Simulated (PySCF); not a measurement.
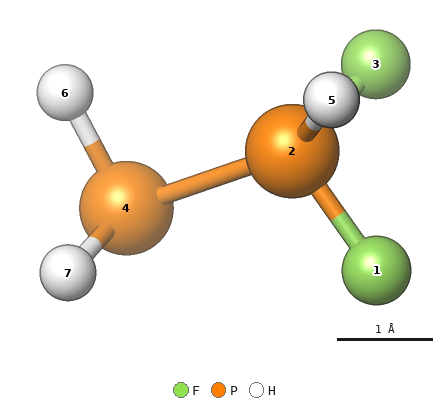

The structure as given in the input (ball-and-stick view, seen at a tilt; atoms are numbered from 1 in the order of the input). Bond lengths as drawn: F–P 1.54 to 1.58 Å, H–P 1.40 Å and P–P 2.24 Å.

## P2H3F2 (charge +1): geometry relaxation

The run: geometry relaxation of P2H3F2, charge +1, SMILES F[PH+](F)P. Method and program: PBE0-D3(BJ)/def2-SVP geometry optimisation, gas phase (PySCF 2.14.0).

**The input**
```
{"job": {"xc": "PBE0", "basis": "def2-SVP", "d3": "d3bj", "grid": 1, "shake": 0.01, "kind": "geom"}, "charge": 1, "multiplicity": 1}
F     -1.269520     1.320840    -0.457190
P     -0.682200     0.043660     0.166650
F     -1.518780    -1.024440    -0.638280
P      1.372480    -0.064370    -0.712310
H     -1.441260     0.024690     1.337150
H      1.688860    -1.190550     0.051770
H      1.884390     0.861070     0.202280
```

The first line tells a small driver script what to run in PySCF; the rest is the geometry in Å.

Hardware: 1 CPU thread, shared host.

Command:
```bash
OMP_NUM_THREADS=1 python <driver script> task.json out
```

**The program's output**
```
step   0  E = -883.10006618  max force = 0.039351
step   1  E = -883.11259672  max force = 0.013345
step   2  E = -883.11274861  max force = 0.011763
step   3  E = -883.11426482  max force = 0.006939
step   4  E = -883.11439282  max force = 0.005956
step   5  E = -883.11473311  max force = 0.001319
step   6  E = -883.11476816  max force = 0.000559
step   7  E = -883.11477054  max force = 0.000704
step   8  E = -883.11477748  max force = 0.000095
optimisation converged
```

**Trajectory as extended XYZ (Å, eV, eV/Å), 9 frames, from step=0 to step=8**
```
7
Properties=species:S:1:pos:R:3:forces:R:3 step=0 energy=-24030.37680
F    -1.2695    1.3208   -0.4572    0.1640   1.2873  -0.1903
P    -0.6822    0.0437    0.1666   -1.0823  -0.8940  -2.0235
F    -1.5188   -1.0244   -0.6383    0.8562  -0.1352   0.4581
P     1.3725   -0.0644   -0.7123   -1.0517   0.0205  -0.1385
H    -1.4413    0.0247    1.3372    0.5719  -0.1481   1.0329
H     1.6889   -1.1905    0.0518    0.2599  -0.6151   0.3776
H     1.8844    0.8611    0.2023    0.2820   0.4846   0.4837
7
Properties=species:S:1:pos:R:3:forces:R:3 step=1 energy=-24030.71777
F    -1.2803    1.3954   -0.5068    0.1644  -0.3447   0.2779
P    -0.7158    0.0602    0.0758   -0.2194   0.2906  -0.6862
F    -1.4648   -1.0783   -0.6699   -0.0380   0.0122   0.1318
P     1.3276   -0.0733   -0.6928   -0.1567   0.0508   0.2230
H    -1.2650    0.0124    1.3843    0.2944  -0.0022  -0.0430
H     1.6168   -1.2216    0.1050   -0.0371  -0.0395   0.0499
H     1.8159    0.8763    0.2547   -0.0076   0.0328   0.0466
7
Properties=species:S:1:pos:R:3:forces:R:3 step=2 energy=-24030.72190
F    -1.2311    1.3823   -0.5133    0.0580  -0.1125  -0.0011
P    -0.7032    0.0149    0.0069   -0.6049   0.4912   0.1756
F    -1.6189   -1.0595   -0.6390    0.4545  -0.0088  -0.1714
P     1.3539   -0.0565   -0.6788    0.0554  -0.3535  -0.1890
H    -1.1575   -0.0058    1.3434    0.2586  -0.0351   0.0988
H     1.6225   -1.2042    0.1311   -0.0063  -0.0013  -0.0009
H     1.7687    0.8999    0.2999   -0.2154   0.0199   0.0880
7
Properties=species:S:1:pos:R:3:forces:R:3 step=3 energy=-24030.76316
F    -1.2820    1.3914   -0.4955    0.1055  -0.0666  -0.0632
P    -0.7013    0.0434    0.0105   -0.3568   0.2109   0.0438
F    -1.5399   -1.0702   -0.6686    0.1643   0.0194  -0.0155
P     1.3459   -0.0739   -0.6827    0.0682  -0.0698  -0.1044
H    -1.1357    0.0153    1.3521    0.1581  -0.1017   0.0762
H     1.5920   -1.2198    0.1378   -0.0560   0.0084   0.0242
H     1.7552    0.8849    0.2967   -0.0833  -0.0006   0.0388
7
Properties=species:S:1:pos:R:3:forces:R:3 step=4 energy=-24030.76664
F    -1.2491    1.4013   -0.5089   -0.2036  -0.0147   0.0535
P    -0.7046    0.0489    0.0130    0.3063   0.0714  -0.2098
F    -1.5067   -1.0791   -0.6803   -0.1397   0.0531   0.0906
P     1.3304   -0.0728   -0.6925    0.0481  -0.0617   0.0455
H    -1.0770    0.0050    1.3725   -0.0786  -0.0391  -0.0114
H     1.5374   -1.2163    0.1427    0.0413   0.0065   0.0137
H     1.7040    0.8841    0.3038    0.0263  -0.0156   0.0179
7
Properties=species:S:1:pos:R:3:forces:R:3 step=5 energy=-24030.77590
F    -1.2928    1.3975   -0.4997   -0.0058   0.0084  -0.0156
P    -0.6964    0.0586   -0.0003    0.0030   0.0203  -0.0095
F    -1.5114   -1.0690   -0.6785   -0.0495  -0.0123   0.0250
P     1.3438   -0.0791   -0.6903    0.0678   0.0296  -0.0553
H    -1.0617    0.0067    1.3604   -0.0131  -0.0422   0.0192
H     1.5375   -1.2209    0.1508   -0.0180   0.0093   0.0242
H     1.7153    0.8773    0.3078    0.0156  -0.0132   0.0121
7
Properties=species:S:1:pos:R:3:forces:R:3 step=6 energy=-24030.77686
F    -1.2927    1.3973   -0.4996    0.0049   0.0020   0.0007
P    -0.6954    0.0579   -0.0015   -0.0287   0.0284   0.0009
F    -1.5218   -1.0661   -0.6731    0.0014  -0.0105   0.0027
P     1.3482   -0.0766   -0.6944    0.0141  -0.0003  -0.0262
H    -1.0596   -0.0002    1.3604    0.0132  -0.0164   0.0042
H     1.5351   -1.2168    0.1509   -0.0044   0.0003   0.0099
H     1.7205    0.8756    0.3076   -0.0005  -0.0037   0.0079
7
Properties=species:S:1:pos:R:3:forces:R:3 step=7 energy=-24030.77692
F    -1.3004    1.4009   -0.4956   -0.0016   0.0010   0.0060
P    -0.6942    0.0632   -0.0053    0.0180  -0.0362   0.0213
F    -1.5203   -1.0649   -0.6705   -0.0101   0.0057  -0.0105
P     1.3494   -0.0769   -0.6996    0.0003   0.0128  -0.0064
H    -1.0403   -0.0078    1.3606   -0.0096   0.0176  -0.0017
H     1.5204   -1.2149    0.1531   -0.0001  -0.0015  -0.0042
H     1.7197    0.8714    0.3076    0.0031   0.0006  -0.0045
7
Properties=species:S:1:pos:R:3:forces:R:3 step=8 energy=-24030.77711
F    -1.2972    1.3997   -0.4936   -0.0007   0.0016   0.0042
P    -0.6947    0.0604   -0.0024    0.0008  -0.0049   0.0028
F    -1.5231   -1.0645   -0.6703    0.0009   0.0023  -0.0017
P     1.3483   -0.0761   -0.7005   -0.0036  -0.0001  -0.0012
H    -1.0465   -0.0060    1.3623    0.0020   0.0011   0.0012
H     1.5265   -1.2150    0.1494    0.0009  -0.0003  -0.0039
H     1.7210    0.8726    0.3054   -0.0004   0.0004  -0.0015
```

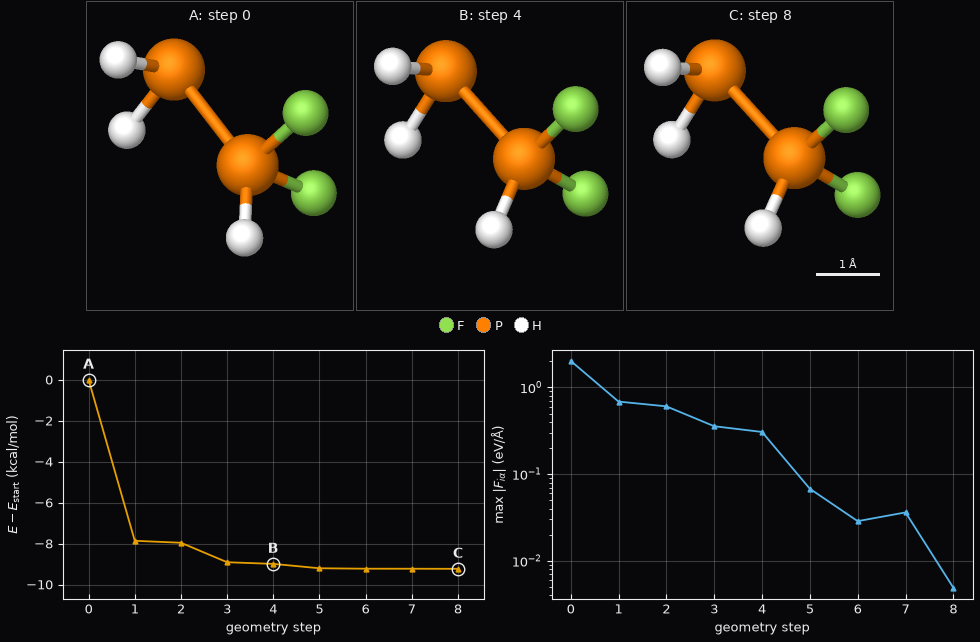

Frames of the relaxation (ball-and-stick view, seen at a tilt) above the curves, on which the letters mark them (steps are counted from 0).

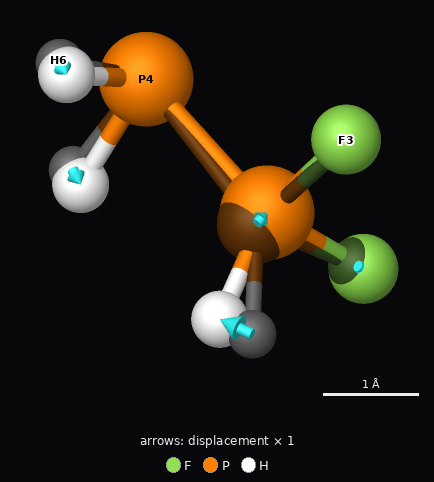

Start (faint) and end (solid) with the displacements as teal arrows, at true length (ball-and-stick view, seen at a tilt). The two geometries are laid on each other by the best rigid fit. H5 moves most after the best rigid fit: 0.40 Å. By element the largest moves are H 0.40 Å, P 0.17 Å, F 0.09 Å. Distances before and after: P2–P4 2.237 → 2.163 Å, P4–H6 1.397 → 1.432 Å, P2–F3 1.578 → 1.548 Å, P2–H5 1.395 → 1.411 Å. Among the angles that change: P4–P2–H5 145.9° → 123.0°, F1–P2–F3 98.8° → 106.5°, F3–P2–H5 97.5° → 104.5°. Over 8 geometry steps the energy falls by 9.23 kcal/mol. Largest force component: 2 eV/Å at the start, 0.0049 eV/Å at the end. (Atoms are counted from 1 in the order of the input.)

**Results in brief**

| quantity | value |
| --- | --- |
| outcome | converged |
| total energy | −883.114777 hartree |
| point group | Cs |
| wall time | 17 s |
| peak memory | 0.33 GiB |

Hardware used: one thread of Arm Neoverse V1. The machine was shared with other jobs.
